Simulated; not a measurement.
**C2H8Si: molecular dynamics**

The plan is to follow the molecule's vibrations and see whether its bonds hold. The start is relaxed first. Runs: 250 steps of 0.5 fs at constant energy, with velocities drawn for 1000 K; 250 steps of 0.5 fs at constant energy (fourth-order Milne integrator), with velocities drawn for 1000 K. SMILES of the start: C[SiH2]C.

Method: RKS LDA/6-31G*.

### 1 The system as given

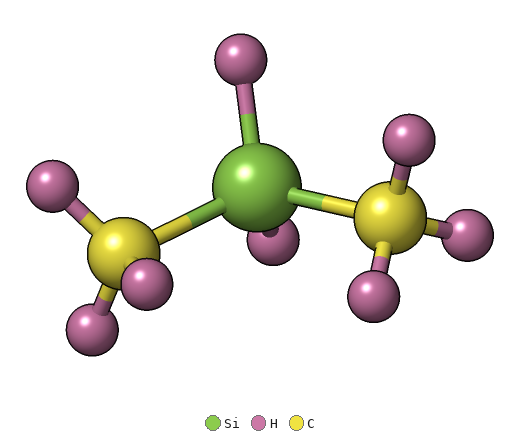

The starting structure, seen from a free direction (silicon green, hydrogen pink, carbon yellow).

Structure file:

```xyz
11

Si    0.0000    0.0000    0.0000
H     0.0000    0.0000    1.4600
H     1.3768    0.0000   -0.4862
C    -0.8808    1.5259   -0.6227
H    -1.9334    1.2723   -0.8671
H    -0.8624    2.3106    0.1622
H    -0.3704    1.9025   -1.5336
C    -0.8808   -1.5259   -0.6227
H    -1.3804   -2.0377    0.2261
H    -1.6409   -1.2332   -1.3768
H    -0.1449   -2.2146   -1.0879
```

### 2 Preparing the start

Input file input.yaml:

```yaml
crystal:
  periodic: [false, false, false]
  atoms:
    - { symbol: Si, position_ang: [0.0, 0.0, 0.0] }
    - { symbol: H, position_ang: [0.0, 0.0, 1.46] }
    - { symbol: H, position_ang: [1.3768, 0.0, -0.4862] }
    - { symbol: C, position_ang: [-0.8808, 1.5259, -0.6227] }
    - { symbol: H, position_ang: [-1.9334, 1.2723, -0.8671] }
    - { symbol: H, position_ang: [-0.8624, 2.3106, 0.1622] }
    - { symbol: H, position_ang: [-0.3704, 1.9025, -1.5336] }
    - { symbol: C, position_ang: [-0.8808, -1.5259, -0.6227] }
    - { symbol: H, position_ang: [-1.3804, -2.0377, 0.2261] }
    - { symbol: H, position_ang: [-1.6409, -1.2332, -1.3768] }
    - { symbol: H, position_ang: [-0.1449, -2.2146, -1.0879] }
basis:
  gaussian: { orbitals: "6-31G*" }
hamiltonian:
  xc: lda
relax:
  f_tol: 0.02
  max_steps: 40
```

Started as:

```sh
dft run input.yaml --threads 1 --pin off --max-ram 2048MiB --backend cpu --events-out ev --progress --plain --runs-dir out
```

Standard output, cut to the lines that bear on the results:

```text
Warning: RAYON_NUM_THREADS=1 ignored (pool sized by the plan → 1); use --threads N
[...]
Functional definition: SPW92
[...]
900 factors; their error is unknown
[...]
mean field -10028.29878019 eV, -368.5331827469 hartree, gradient 1.0e-5 eV, S^2 0.000000; 0 other end points of the search recorded, 0 dependent functions left out
[...]
reference -10028.29880635 eV, -368.5331837081 hartree; 17, 17 occupied and 48, 48 virtual orbitals, 900 factors
relax step   1: F+E_penalty+E_count = -10028.29878019 eV  Δ(F+E_penalty+E_count) = +0.000e0 eV  max|allowed force component| = 8.568e-1 eV/Å  Δτ_max = 0.0000 Å  (26 SCF iters, accepted)
[...]
relax step   3: F+E_penalty+E_count = -10028.40685580 eV  Δ(F+E_penalty+E_count) = -2.393e-2 eV  max|allowed force component| = 2.629e-1 eV/Å  Δτ_max = 0.1449 Å  (23 SCF iters, accepted)
[...]
relax step   5: F+E_penalty+E_count = -10028.42451795 eV  Δ(F+E_penalty+E_count) = +1.438e-2 eV  max|allowed force component| = 7.726e-1 eV/Å  Δτ_max = 0.1950 Å  (25 SCF iters, rejected (line search))
[...]
relax step   7: F+E_penalty+E_count = -10028.46175283 eV  Δ(F+E_penalty+E_count) = -1.020e-2 eV  max|allowed force component| = 1.100e-1 eV/Å  Δτ_max = 0.0978 Å  (25 SCF iters, accepted)
[...]
relax step   9: F+E_penalty+E_count = -10028.47578631 eV  Δ(F+E_penalty+E_count) = -6.153e-3 eV  max|allowed force component| = 2.590e-1 eV/Å  Δτ_max = 0.1428 Å  (25 SCF iters, accepted)
[...]
relax step  10: F+E_penalty+E_count = -10028.48065482 eV  Δ(F+E_penalty+E_count) = -4.869e-3 eV  max|allowed force component| = 7.485e-3 eV/Å  Δτ_max = 0.0249 Å  (26 SCF iters, accepted)
900 factors; their error is unknown
[...]
mean field -10028.48065482 eV, -368.5398665165 hartree, gradient 2.0e-5 eV, S^2 0.000000; 1 other end points of the search recorded, 0 dependent functions left out
[...]
reference -10028.48068091 eV, -368.5398674750 hartree; 17, 17 occupied and 48, 48 virtual orbitals, 900 factors
Total energy: -10028.48068091 eV, -368.5398674750 hartree
Atom 0 at    -0.002971     0.001891    -0.035647 Å, force    -0.005232    -0.002426     0.001699 eV/Å
Atom 1 at     0.088853    -0.096661     1.464691 Å, force     0.007485     0.001063     0.005459 eV/Å
Atom 2 at     1.406549     0.105081    -0.557959 Å, force     0.001249     0.001697     0.005487 eV/Å
Atom 3 at    -0.958571     1.541115    -0.505892 Å, force     0.002829     0.005191    -0.002487 eV/Å
Atom 4 at    -1.996641     1.493419    -0.130095 Å, force     0.001027    -0.003825     0.001757 eV/Å
Atom 5 at    -0.488356     2.448589    -0.086993 Å, force     0.002016    -0.004871    -0.003303 eV/Å
Atom 6 at    -1.000036     1.656769    -1.604061 Å, force    -0.004403     0.003829    -0.000758 eV/Å
Atom 7 at    -0.811538    -1.543447    -0.714612 Å, force    -0.003469     0.000819    -0.005886 eV/Å
Atom 8 at    -1.834120    -1.660793    -0.312699 Å, force    -0.002687    -0.002076    -0.001022 eV/Å
Atom 9 at    -0.883505    -1.497476    -1.816376 Å, force     0.001315    -0.006802    -0.000688 eV/Å
Atom 10 at    -0.236864    -2.448588    -0.449057 Å, force    -0.000130     0.007402    -0.000258 eV/Å
Dipole moment:    -0.168509    -0.000082    -0.110119 e Å
```

Wall time 13 s (1 thread of Arm Neoverse V2, shared host); peak memory 0.1 GiB.

The steps of the relaxation:

```csv
step,energy from step 1 (eV),largest force component (eV/Å)
1,0.0000,0.8568
2,-0.0841,0.2511
3,-0.1081,0.2629
4,-0.1401,0.0550
5x,-0.1257,0.7726
6,-0.1528,0.0408
7,-0.1630,0.1100
8,-0.1709,0.2883
9,-0.1770,0.2590
10,-0.1819,0.0075
```

Step 1 is the start. 1 step was tried and not accepted (marked x).

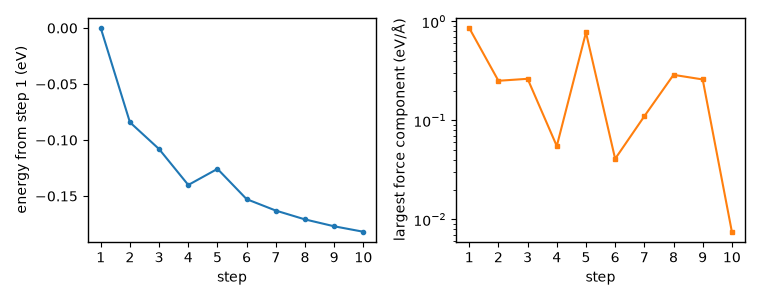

Energy and largest force along the relaxation.

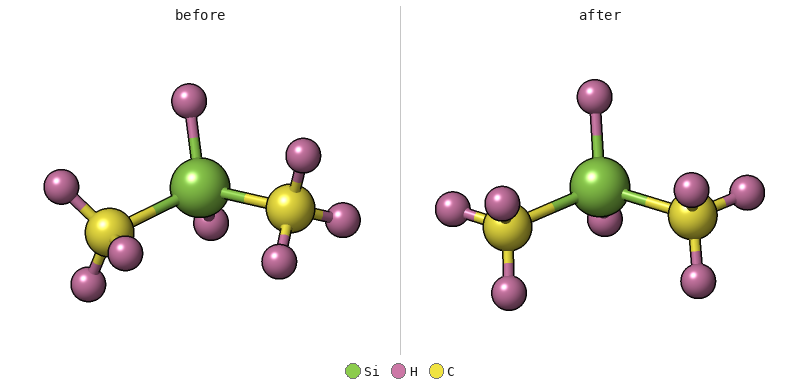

Before and after, at one scale.

After: Bond lengths: Si1–H2 1.506 Å, Si1–H3 1.507 Å, Si1–C4 1.872 Å, C4–H5 1.105 Å, C4–H6 1.105 Å, C4–H7 1.105 Å, Si1–C8 1.872 Å, C8–H9 1.105 Å, C8–H10 1.105 Å, C8–H11 1.105 Å. Angles (14 of 18 angles, heavy atoms first): C4–Si1–C8 111.5°, H2–Si1–C4 109.6°, H2–Si1–C8 109.5°, H3–Si1–C4 109.5°, H3–Si1–C8 109.6°, Si1–C4–H5 111.0°, Si1–C4–H6 111.3°, Si1–C4–H7 110.8°, Si1–C8–H9 110.8°, Si1–C8–H10 110.8°, Si1–C8–H11 111.4°, H2–Si1–H3 107.0°, H5–C4–H6 107.8°, H5–C4–H7 107.9°.

### 3 Run 1

250 steps of 0.5 fs at constant energy, with velocities drawn for 1000 K, from the relaxed start.

Input file input.yaml:

```yaml
crystal:
  periodic: [false, false, false]
  atoms:
    - { symbol: Si, position_ang: [-0.002971, 0.001891, -0.035647] }
    - { symbol: H, position_ang: [0.088853, -0.096661, 1.464691] }
    - { symbol: H, position_ang: [1.406549, 0.105081, -0.557959] }
    - { symbol: C, position_ang: [-0.958571, 1.541115, -0.505892] }
    - { symbol: H, position_ang: [-1.996641, 1.493419, -0.130095] }
    - { symbol: H, position_ang: [-0.488356, 2.448589, -0.086993] }
    - { symbol: H, position_ang: [-1.000036, 1.656769, -1.604061] }
    - { symbol: C, position_ang: [-0.811538, -1.543447, -0.714612] }
    - { symbol: H, position_ang: [-1.83412, -1.660793, -0.312699] }
    - { symbol: H, position_ang: [-0.883505, -1.497476, -1.816376] }
    - { symbol: H, position_ang: [-0.236864, -2.448588, -0.449057] }
basis:
  gaussian: { orbitals: "6-31G*" }
hamiltonian:
  xc: lda
md:
  timestep: 0.5
  n_steps: 250
  ensemble: nve
  temperature: 1000.0
  initial_velocities: maxwell_boltzmann
  seed: 839481
```

Started as:

```sh
dft run input.yaml --threads 1 --pin off --max-ram 2048MiB --backend cpu --events-out ev --progress --plain --runs-dir out
```

Standard output, cut to the lines that bear on the results:

```text
Warning: RAYON_NUM_THREADS=1 ignored (pool sized by the plan → 1); use --threads N
[...]
Functional definition: SPW92
[...]
900 factors; their error is unknown
[...]
mean field -10028.48065519 eV, -368.5398665298 hartree, gradient 3.9e-5 eV, S^2 0.000000; 0 other end points of the search recorded, 0 dependent functions left out
[...]
reference -10028.48068136 eV, -368.5398674916 hartree; 17, 17 occupied and 48, 48 virtual orbitals, 900 factors
md step     0: t =     0.00 fs  T =  1000.0 K  F+E_penalty+E_count = -10028.48065519 eV  E_kin = 1.163340 eV  conserved = -10027.31731520 eV  (25 SCF iters)
[...]
md step    19: t =     9.50 fs  T =   495.3 K  F+E_penalty+E_count = -10027.89122153 eV  E_kin = 0.576175 eV  conserved = -10027.31504628 eV  (26 SCF iters)
[...]
md step    38: t =    19.00 fs  T =   428.8 K  F+E_penalty+E_count = -10027.81286475 eV  E_kin = 0.498888 eV  conserved = -10027.31397700 eV  (26 SCF iters)
[...]
md step    57: t =    28.50 fs  T =   321.3 K  F+E_penalty+E_count = -10027.68844750 eV  E_kin = 0.373740 eV  conserved = -10027.31470733 eV  (27 SCF iters)
[...]
md step    74: t =    37.00 fs  T =   542.6 K  F+E_penalty+E_count = -10027.94709236 eV  E_kin = 0.631210 eV  conserved = -10027.31588190 eV  (27 SCF iters)
md step    75: t =    37.50 fs  T =   542.8 K  F+E_penalty+E_count = -10027.94768262 eV  E_kin = 0.631499 eV  conserved = -10027.31618349 eV  (27 SCF iters)
```

### 4 The output, continued: dynamics from the start

The log, continued, cut to the lines that bear on the results:

```text
md step    76: t =    38.00 fs  T =   531.0 K  F+E_penalty+E_count = -10027.93401950 eV  E_kin = 0.617784 eV  conserved = -10027.31623580 eV  (27 SCF iters)
[...]
md step   100: t =    50.00 fs  T =   382.8 K  F+E_penalty+E_count = -10027.76083965 eV  E_kin = 0.445360 eV  conserved = -10027.31547957 eV  (27 SCF iters)
[...]
md step   124: t =    62.00 fs  T =   342.5 K  F+E_penalty+E_count = -10027.71301275 eV  E_kin = 0.398457 eV  conserved = -10027.31455532 eV  (27 SCF iters)
[...]
md step   148: t =    74.00 fs  T =   530.7 K  F+E_penalty+E_count = -10027.93193859 eV  E_kin = 0.617355 eV  conserved = -10027.31458342 eV  (26 SCF iters)
[...]
md step   172: t =    86.00 fs  T =   390.2 K  F+E_penalty+E_count = -10027.76822668 eV  E_kin = 0.453917 eV  conserved = -10027.31430978 eV  (27 SCF iters)
md step   173: t =    86.50 fs  T =   384.0 K  F+E_penalty+E_count = -10027.76115034 eV  E_kin = 0.446727 eV  conserved = -10027.31442356 eV  (27 SCF iters)
```

### 5 The output, continued: dynamics from the start

Output, continued, cut to the lines that bear on the results:

```text
md step   174: t =    87.00 fs  T =   389.1 K  F+E_penalty+E_count = -10027.76722653 eV  E_kin = 0.452631 eV  conserved = -10027.31459591 eV  (28 SCF iters)
[...]
md step   193: t =    96.50 fs  T =   544.5 K  F+E_penalty+E_count = -10027.94816426 eV  E_kin = 0.633426 eV  conserved = -10027.31473812 eV  (29 SCF iters)
[...]
md step   212: t =   106.00 fs  T =   655.8 K  F+E_penalty+E_count = -10028.07882302 eV  E_kin = 0.762862 eV  conserved = -10027.31596057 eV  (25 SCF iters)
[...]
md step   231: t =   115.50 fs  T =   515.2 K  F+E_penalty+E_count = -10027.91614466 eV  E_kin = 0.599315 eV  conserved = -10027.31682953 eV  (27 SCF iters)
[...]
md step   249: t =   124.50 fs  T =   274.4 K  F+E_penalty+E_count = -10027.63263118 eV  E_kin = 0.319221 eV  conserved = -10027.31340975 eV  (27 SCF iters)
[...]
Atom 1 at     0.178783    -0.037400     1.511622 Å, force    -0.332687     0.004535     0.381186 eV/Å
Atom 2 at     1.535443    -0.054854    -0.337902 Å, force     0.031922     0.341128    -0.280111 eV/Å
Atom 3 at    -1.016497     1.375533    -0.607395 Å, force     0.282131    -3.012485    -0.004720 eV/Å
Atom 4 at    -1.981600     0.979442    -0.341205 Å, force    -1.042671     0.123172     0.882421 eV/Å
Atom 5 at    -0.756680     2.231425    -0.111635 Å, force     0.270831     3.217496     0.753671 eV/Å
Atom 6 at    -1.096184     1.282513    -1.668844 Å, force     0.586956     0.823099    -1.351538 eV/Å
Atom 7 at    -0.884394    -1.380418    -0.766409 Å, force    -0.443645     0.323591     1.526310 eV/Å
Atom 8 at    -1.823268    -1.183199    -0.198231 Å, force    -0.162241    -0.482369    -0.195299 eV/Å
Atom 9 at    -1.109038    -0.983352    -1.769569 Å, force     0.238092    -0.837253    -0.370360 eV/Å
Atom 10 at    -0.606961    -2.435170    -0.564978 Å, force     0.003278     0.270667    -0.743487 eV/Å
Dipole moment:    -0.196429     0.035474    -0.060294 e Å
```

Run time: 4.5 min. Hardware: 1 thread of Arm Neoverse V2, shared host; peak memory 0.096 GiB.

### 6 The trajectory

The trajectory, every 13 steps (energies from step 0):

```csv
time (fs),T (K),potential energy change (meV/atom),total energy change (meV/atom)
0.0,1000,0.0,0.00
6.5,356,68.4,0.29
13.0,656,36.6,0.19
19.5,445,59.0,0.29
26.0,549,47.9,0.14
32.5,362,67.7,0.18
39.0,471,56.1,0.15
45.5,335,70.5,0.17
52.0,368,67.1,0.26
58.5,567,45.9,0.17
65.0,327,71.4,0.23
71.5,622,40.1,0.12
78.0,632,39.1,0.18
84.5,485,54.8,0.25
91.0,609,41.6,0.22
97.5,466,56.8,0.24
104.0,600,42.3,0.04
110.5,539,48.9,0.09
117.0,547,48.0,0.08
123.5,330,71.0,0.17
125.0,284,76.1,0.36
```

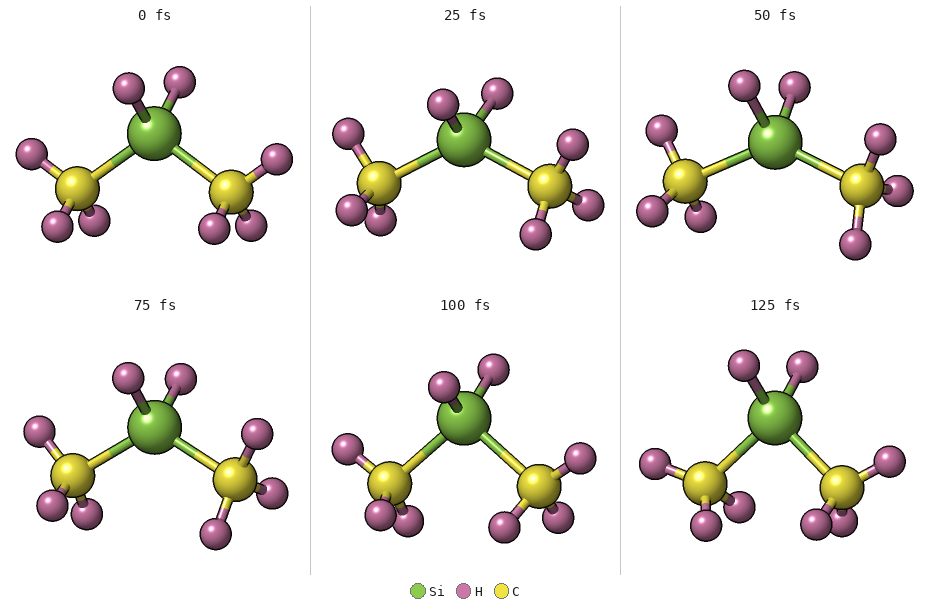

The system at six times, viewed from a chosen angle. Sticks join atoms within a bonding distance in each frame.

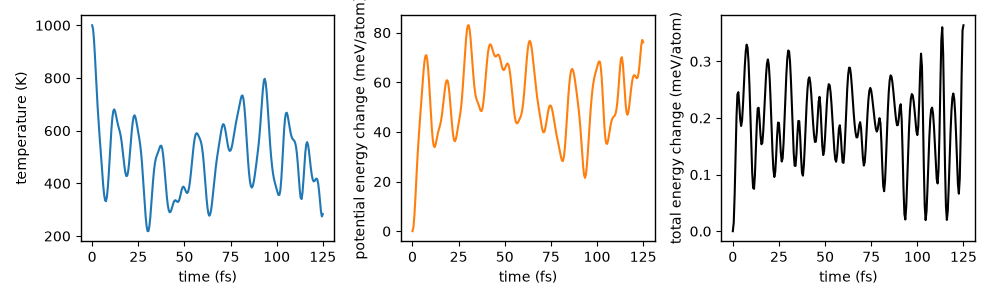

Traces against time; each panel has its own scale.

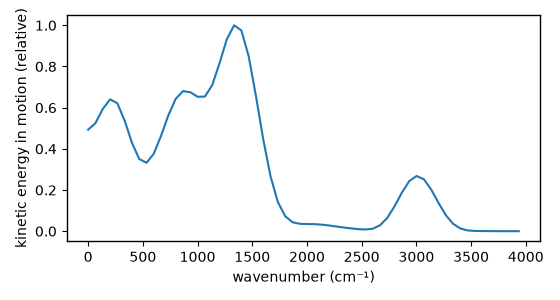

Power spectrum of the mass-weighted velocities; a run of 125 fs resolves no finer than about 530 cm⁻¹.

Maxima of the velocity power spectrum (cm⁻¹, relative height; resolution about 530 cm⁻¹): 870 (68), 1330 (100), 3000 (27).

### 7 Frames from the trajectory

Positions (Å) and forces (eV/Å):

```xyz
11
time_fs=15.5 T=580 dE=0.4909
Si   -0.111   -0.001   -0.071    1.774    0.098   -0.212
H     0.196   -0.069    1.393   -0.327    0.007    0.259
H     1.294    0.029   -0.633    0.056    0.217   -0.065
C    -0.912    1.616   -0.474    0.646   -0.497    0.215
H    -1.732    1.732    0.265   -0.346    0.524   -0.978
H    -0.098    2.287   -0.201    0.303    0.579    0.571
H    -0.948    1.793   -1.568   -1.122   -0.110    0.296
C    -0.713   -1.611   -0.690   -0.376   -0.476   -0.453
H    -1.764   -1.734   -0.337    0.367   -0.602   -0.315
H    -0.626   -1.679   -1.808   -0.361    0.134    0.601
H     0.001   -2.377   -0.297   -0.614    0.127    0.080
11
time_fs=31.0 T=236 dE=0.8919
Si   -0.113   -0.006   -0.095   -1.315    0.445   -0.032
H    -0.192   -0.048    1.386    0.544   -0.196    0.442
H     1.218    0.222   -0.731    0.351   -0.349    0.204
C    -0.854    1.736   -0.417   -0.439    1.236   -0.598
H    -1.732    2.174    0.101    0.203   -0.734    1.224
H    -0.021    2.543   -0.236   -1.125   -1.350   -0.722
H    -1.391    1.866   -1.397    1.341   -0.111   -0.371
C    -0.706   -1.741   -0.681    0.392    0.433    0.196
H    -1.661   -2.234   -0.514   -0.929    0.619    0.476
H    -0.568   -1.852   -1.752    0.468   -0.076   -0.642
H    -0.038   -2.442   -0.150    0.508    0.083   -0.177
11
time_fs=47.0 T=333 dE=0.7781
Si   -0.150    0.014   -0.105    0.933   -1.006   -0.497
H     0.085   -0.212    1.344   -0.547    0.213    0.616
H     1.320   -0.088   -0.394    0.215    0.506   -0.500
C    -0.869    1.789   -0.436   -1.022   -3.314    0.438
H    -1.525    1.909    0.432   -0.395    0.515   -0.100
H     0.007    2.347   -0.332    1.624    1.634   -0.007
H    -1.364    1.843   -1.405   -0.163    0.385   -0.194
C    -0.662   -1.784   -0.699   -0.511    1.830    0.142
H    -1.721   -1.865   -0.365    0.256   -0.652   -0.362
H    -0.517   -1.964   -1.796   -0.191    0.003    0.704
H     0.012   -2.389   -0.061   -0.200   -0.115   -0.240
11
time_fs=62.5 T=308 dE=0.8080
Si   -0.115   -0.015   -0.105    0.314    1.233    0.313
H    -0.339   -0.005    1.359    0.515   -0.285    0.586
H     1.275    0.240   -0.589    0.416   -0.481    0.192
C    -0.872    1.627   -0.423    0.200    3.343   -1.846
H    -1.500    1.950    0.433   -0.327   -0.112   -0.478
H    -0.081    2.493   -0.493   -0.404   -1.604    0.768
H    -1.298    1.964   -1.440   -0.383   -1.099    1.120
C    -0.703   -1.624   -0.669    0.582   -2.016   -0.507
H    -1.718   -1.967   -0.450   -0.344    0.220    0.167
H    -0.480   -1.888   -1.709   -0.236    0.404   -0.605
H    -0.019   -2.375   -0.187   -0.333    0.396    0.291
11
time_fs=78.0 T=632 dE=0.4298
Si   -0.053    0.013   -0.050   -0.031   -1.062    0.407
H     0.098   -0.153    1.434   -0.191    0.129    0.205
H     1.395   -0.027   -0.447    0.064    0.381   -0.304
C    -0.932    1.609   -0.491   -0.131   -1.055    1.699
H    -1.788    1.850    0.171    0.499   -0.031    0.472
H    -0.102    2.304   -0.357   -0.223    0.905   -0.648
H    -1.455    1.479   -1.410    0.179    0.411   -1.783
C    -0.748   -1.614   -0.724   -1.024    1.424   -0.099
H    -1.823   -1.707   -0.476    0.012   -0.024    0.168
H    -0.733   -1.567   -1.831    0.423   -0.510    0.131
H    -0.229   -2.435   -0.238    0.422   -0.568   -0.248
11
time_fs=94.0 T=785 dE=0.2511
Si    0.035   -0.006    0.033   -0.715    0.524   -1.731
H     0.241   -0.116    1.507   -0.066   -0.056    0.177
H     1.372    0.147   -0.659    0.027   -0.127    0.256
C    -0.992    1.553   -0.554    0.266   -1.204   -0.645
H    -1.939    1.585    0.008   -0.125    0.139   -0.032
H    -0.496    2.550   -0.509   -0.073   -0.480   -0.003
H    -1.248    1.283   -1.647    0.283    0.537    1.214
C    -0.850   -1.531   -0.778    0.715   -0.055    0.771
H    -1.908   -1.562   -0.440    0.162   -0.074   -0.166
H    -0.810   -1.459   -1.893   -0.021    0.031    0.489
H    -0.347   -2.498   -0.456   -0.453    0.767   -0.330
11
time_fs=109.5 T=562 dE=0.5110
Si    0.070   -0.004    0.026   -0.335    0.359   -0.079
H     0.101   -0.050    1.508    0.212   -0.051    0.382
H     1.444    0.202   -0.568   -0.072   -0.229    0.129
C    -1.017    1.360   -0.572    0.190    3.402   -0.288
H    -2.050    1.435   -0.096    0.829   -0.453   -0.833
H    -0.603    2.452   -0.455   -0.319   -1.544    0.396
H    -0.988    1.356   -1.702   -0.726   -0.511    0.647
C    -0.889   -1.379   -0.726    0.518   -1.055   -1.020
H    -1.948   -1.437   -0.443   -0.134    0.191    0.151
H    -0.826   -1.190   -1.813   -0.386    0.426   -0.160
H    -0.480   -2.391   -0.735    0.222   -0.533    0.675
11
time_fs=125.0 T=284 dE=0.8375
Si    0.079    0.010    0.029    0.568   -0.772   -0.598
H     0.179   -0.037    1.512   -0.333    0.004    0.381
H     1.535   -0.055   -0.338    0.032    0.341   -0.280
C    -1.016    1.375   -0.607    0.282   -3.013   -0.005
H    -1.982    0.979   -0.341   -1.043    0.123    0.882
H    -0.757    2.231   -0.112    0.271    3.217    0.754
H    -1.096    1.282   -1.669    0.587    0.823   -1.351
C    -0.884   -1.380   -0.766   -0.444    0.324    1.526
H    -1.823   -1.183   -0.198   -0.162   -0.482   -0.195
H    -1.109   -0.983   -1.770    0.238   -0.837   -0.370
H    -0.607   -2.435   -0.565    0.003    0.271   -0.744
```

Reading of run 1. The temperature starts at 1000 K and averages 514 K in the second half, where it ranges from 274 to 797 K. About half is expected from a start at a minimum: kinetic energy passes into potential energy until both shares match. The total energy strays from its start by at most 0.36 meV/atom, 0.7 % of the mean kinetic energy, so a step of 0.5 fs is short enough over this time. No bond forms or breaks.

(Part 1 of 2 ends here.)
